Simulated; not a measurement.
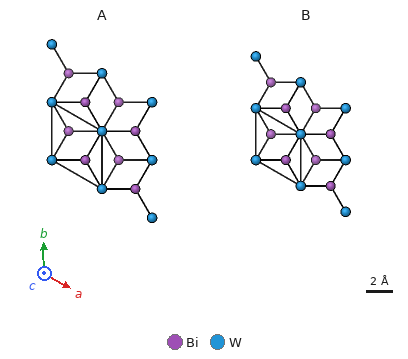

Two geometries of a crystal of BiW (a generated structure, set up in P6_3/mmc) (coarse preliminary run), drawn at one scale. One is the start of a relaxation, the other its converged end. Style: ball-and-stick. Shown: the cell of the calculation, repeated 2 × 2 × 1 with one cell outlined, along the c axis.

Theory: DFT PBE, scalar-relativistic, plane waves, PAW. Set-up: plane-wave cutoff 420 eV; k-point mesh 6 × 6 × 4; occupations gaussian; smearing width 0.1 eV; no spin polarisation; cell and atoms relaxed; force threshold 0.04 eV/Å; at most 70 steps.

Which of the two is the end point?

Structure A is the relaxed one. The atoms keep their places relative to the cell (all moves are under 0.005 Å). The volume changes by +20.0 %, with a = b 4.120 → 4.598 Å (+11.6 %), c 5.390 → 5.191 Å (−3.7 %). Some distances before and after: Bi–W 2.734 → 2.955 Å, W–W 2.695 → 2.595 Å. Bond angles that change, for instance: W–Bi–W 97.8° → 102.2°. The space group stays P6_3/mmc (No. 194). The energy falls by 414 meV per atom in 5 accepted moves (6 points after the start). All forces vanish by symmetry, so only the cell relaxes. Pressure: 30.17 GPa at the start and 0.18 GPa at the end. The SCF was repeated once at an unchanged geometry on a basis and grid sized afresh for the cell, which shifted the energy by 2.8 meV per atom at most. Cost: 27 s on 1 thread of Arm Neoverse V1, with other jobs on the host, peak memory 0.38 GiB.
